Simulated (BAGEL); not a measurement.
**PBE0/def2-SVP (density fitting with qzvpp-jkfit) run of SiH3O3F (SMILES O[Si](O)(O)F)**

What is the energy change on altering one bond length of SiH3O3F at PBE0/def2-SVP (density fitting with qzvpp-jkfit)? 

Program for the calculation: BAGEL 1.2.2.

## Step 1: The system as given

SiH3O3F: 8 atoms, total charge 0, spin state singlet. As SMILES, `O[Si](O)(O)F`. The shape is that of a PBE0-D4/def2-TZVP optimisation. This is one conformer, not always the lowest.

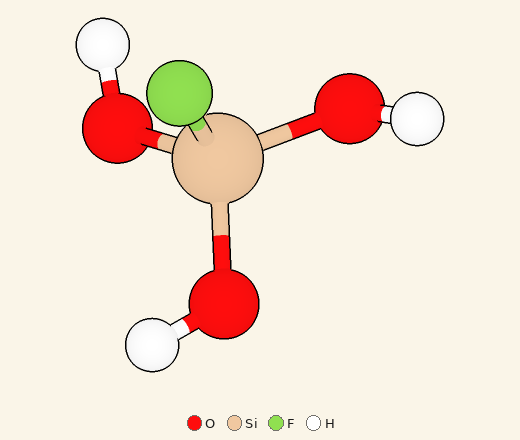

Viewed from a chosen angle; oxygen red, silicon light orange, fluorine green, hydrogen white.

## Step 2: The energy at PBE0/def2-SVP (density fitting with qzvpp-jkfit)

dft.json reads:

```json
{ "bagel": [

{
  "title": "molecule",
  "basis": "svp",
  "df_basis": "qzvpp-jkfit",
  "angstrom": "true",
  "geometry": [
    { "atom": "O", "xyz": [   -0.014900,    1.553700,   -0.307600 ] },
    { "atom": "Si", "xyz": [    0.050600,   -0.048800,   -0.087900 ] },
    { "atom": "O", "xyz": [    0.980100,   -0.392200,    1.192300 ] },
    { "atom": "O", "xyz": [   -1.441000,   -0.634600,    0.141700 ] },
    { "atom": "F", "xyz": [    0.682000,   -0.726300,   -1.385600 ] },
    { "atom": "H", "xyz": [   -0.516400,    1.893600,   -1.049300 ] },
    { "atom": "H", "xyz": [    1.899300,   -0.124100,    1.175200 ] },
    { "atom": "H", "xyz": [   -1.547700,   -1.578300,    0.265400 ] }
  ]
},
{ "title": "ks", "xc_func": "pbe0" },
{ "title": "print", "file": "orbitals.molden", "orbitals": "true" }

]}
```

The run is started by

```bash
BAGEL_NUM_THREADS=1 BAGEL dft.json > dft.out
```

Output:

```text
* using 1 threads per process

  ===============================================================
  ===============================================================

  *** Geometry ***

  { "atom" : "O", "xyz" : [     -0.028157,      2.936067,     -0.581280 ] },
  { "atom" : "Si", "xyz" : [      0.095620,     -0.092219,     -0.166107 ] },
  { "atom" : "O", "xyz" : [      1.852121,     -0.741151,      2.253120 ] },
  { "atom" : "O", "xyz" : [     -2.723095,     -1.199220,      0.267774 ] },
  { "atom" : "F", "xyz" : [      1.288793,     -1.372508,     -2.618405 ] },
  { "atom" : "H", "xyz" : [     -0.975855,      3.578385,     -1.982890 ] },
  { "atom" : "H", "xyz" : [      3.589157,     -0.234515,      2.220806 ] },
  { "atom" : "H", "xyz" : [     -2.924729,     -2.982555,      0.501533 ] },

  Number of auxiliary basis functions:      490

  Since a DF basis is specified, we compute 2- and 3-index integrals:
    o Being stored without compression. Storage requirement is 0.031 GB

  Number of basis functions:       89
  Number of electrons      :       50

    * METHOD: MOLECULE                             0.24

  *** Kohn-Sham DFT ***

    * Removing 15293 points whose weight is below 1.00e-10
    * Grid points: 103955

  === Nuclear Repulsion ===
   270.1001770862

       - DIIS with orbital gradients will be used.

  === KS iteration (pbe0 / svp) ===
      0       -584.98532855          0.14440994           0.40
      1       -580.22952778          0.15379992           0.39
      2       -486.42219378          0.30749613           0.38
      3       -607.93856473          0.10534148           0.39
      4       -614.49814350          0.05408025           0.39
      5       -615.90531434          0.02467303           0.39
      6       -616.20470816          0.00522042           0.38
      7       -616.21269484          0.00327318           0.38
      8       -616.21819189          0.00044002           0.38
      9       -616.21826820          0.00014606           0.43
     10       -616.21827889          0.00003460           0.40
     11       -616.21827938          0.00000928           0.38
     12       -616.21827942          0.00000346           0.39
     13       -616.21827942          0.00000055           0.38
     14       -616.21827942          0.00000042           0.38
     15       -616.21827942          0.00000010           0.38
     16       -616.21827942          0.00000005           0.37
     17       -616.21827942          0.00000001           0.37
     18       -616.21827942          0.00000000           0.37
    * SCF iteration converged.

    * Permanent dipole moment:
           (   -0.101441,     0.109973,     0.205810) a.u.

    * METHOD: KS                                   7.92

    * METHOD: PRINT                                0.02

  ===============================================================
```

Wall time 8.4 s (1 thread of Arm Neoverse V1, shared host); peak memory 0.45 GiB.

## Step 3: The distorted shape, same level

dft.json reads:

```json
{ "bagel" : [

{
  "title" : "molecule",
  "basis" : "svp",
  "df_basis" : "qzvpp-jkfit",
  "angstrom" : true,
  "geometry" : [
    { "atom" : "O", "xyz" : [       0.113138,       2.686123,      -0.456038 ] },
    { "atom" : "Si", "xyz" : [       0.178638,       1.083623,      -0.236338 ] },
    { "atom" : "O", "xyz" : [       1.108138,       0.740223,       1.043862 ] },
    { "atom" : "O", "xyz" : [      -1.312962,       0.497823,      -0.006738 ] },
    { "atom" : "F", "xyz" : [       0.810038,       0.406123,      -1.534038 ] },
    { "atom" : "H", "xyz" : [      -0.388362,       3.026023,      -1.197738 ] },
    { "atom" : "H", "xyz" : [       2.027338,       1.008323,       1.026762 ] },
    { "atom" : "H", "xyz" : [      -1.547700,      -1.578300,       0.265400 ] }
  ]
},

{
  "title" : "ks",
  "xc_func" : "pbe0"
},

{
  "title" : "print",
  "file" : "orbitals.molden",
  "orbitals" : true
}

]}
```

The run is started by

```bash
BAGEL_NUM_THREADS=1 BAGEL dft.json > dft.out
```

Output:

```text
* using 1 threads per process

  ===============================================================
  ===============================================================

  *** Geometry ***

  { "atom" : "O", "xyz" : [      0.213800,      5.076037,     -0.861787 ] },
  { "atom" : "Si", "xyz" : [      0.337577,      2.047751,     -0.446614 ] },
  { "atom" : "O", "xyz" : [      2.094077,      1.398819,      1.972613 ] },
  { "atom" : "O", "xyz" : [     -2.481139,      0.940749,     -0.012733 ] },
  { "atom" : "F", "xyz" : [      1.530750,      0.767461,     -2.898912 ] },
  { "atom" : "H", "xyz" : [     -0.733898,      5.718355,     -2.263397 ] },
  { "atom" : "H", "xyz" : [      3.831114,      1.905454,      1.940299 ] },
  { "atom" : "H", "xyz" : [     -2.924729,     -2.982555,      0.501533 ] },

  Number of auxiliary basis functions:      490

  Since a DF basis is specified, we compute 2- and 3-index integrals:
    o Being stored without compression. Storage requirement is 0.031 GB

  Number of basis functions:       89
  Number of electrons      :       50

    * METHOD: MOLECULE                             0.24

  *** Kohn-Sham DFT ***

    * Removing 14384 points whose weight is below 1.00e-10
    * Grid points: 104864

  === Nuclear Repulsion ===
   265.7814865612

       - DIIS with orbital gradients will be used.

  === KS iteration (pbe0 / svp) ===
      0       -584.36465212          0.14144748           0.39
      1       -568.97075566          0.15806099           0.38
      2       -554.58807101          0.19617502           0.38
      3       -610.79203386          0.08543217           0.38
      4       -614.26347688          0.05085357           0.38
      5       -615.83240437          0.01788611           0.38
      6       -615.76098283          0.01804712           0.38
      7       -615.82684644          0.01564841           0.38
      8       -616.00715439          0.00191707           0.38
      9       -616.00690111          0.00182819           0.38
     10       -616.00862796          0.00092991           0.38
     11       -616.00902261          0.00056118           0.38
     12       -616.00923255          0.00005361           0.38
     13       -616.00923442          0.00002024           0.38
     14       -616.00923465          0.00000925           0.38
     15       -616.00923470          0.00000146           0.38
     16       -616.00923470          0.00000100           0.38
     17       -616.00923470          0.00000036           0.38
     18       -616.00923470          0.00000032           0.38
     19       -616.00923470          0.00000045           0.38
     20       -616.00923470          0.00000015           0.38
     21       -616.00923470          0.00000007           0.38
     22       -616.00923470          0.00000004           0.38
     23       -616.00923470          0.00000002           0.37
     24       -616.00923470          0.00000001           0.37
     25       -616.00923470          0.00000001           0.37
    * SCF iteration converged.

    * Permanent dipole moment:
           (   -0.100395,     0.298943,     0.192921) a.u.

    * METHOD: KS                                  10.39

    * METHOD: PRINT                                0.02

  ===============================================================
```

It took 11 s on 1 thread of Arm Neoverse V1, shared host; peak memory 0.45 GiB.

## Step 4: Outcome

At PBE0/def2-SVP (density fitting with qzvpp-jkfit):

```
                                                         quantity          value
                                        first shape: total energy  -616.21828 Eh
                                       first shape: dipole moment         0.65 D
                                         first shape: HOMO energy       -9.45 eV
                                         first shape: LUMO energy        1.01 eV
                                       first shape: HOMO–LUMO gap       10.46 eV
                                    distorted shape: total energy  -616.00923 Eh
                                   distorted shape: dipole moment         0.94 D
                                     distorted shape: HOMO energy       -8.84 eV
                                     distorted shape: LUMO energy       -5.40 eV
                                   distorted shape: HOMO–LUMO gap        3.44 eV
energy change with the O4–H8 bond stretched from 0.958 to 2.107 Å       5.688 eV
```

**Reading.** One bond (distorted shape) is far stretched, which a spin-restricted single reference describes badly; a broken-symmetry solution may lie lower. With the O4–H8 bond stretched from 0.958 to 2.107 Å the energy rises by 5.69 eV (131 kcal/mol). The first shape isn't relaxed at this level, so the change isn't measured from a minimum. A restricted reference can't describe the breaking bond well at this length.
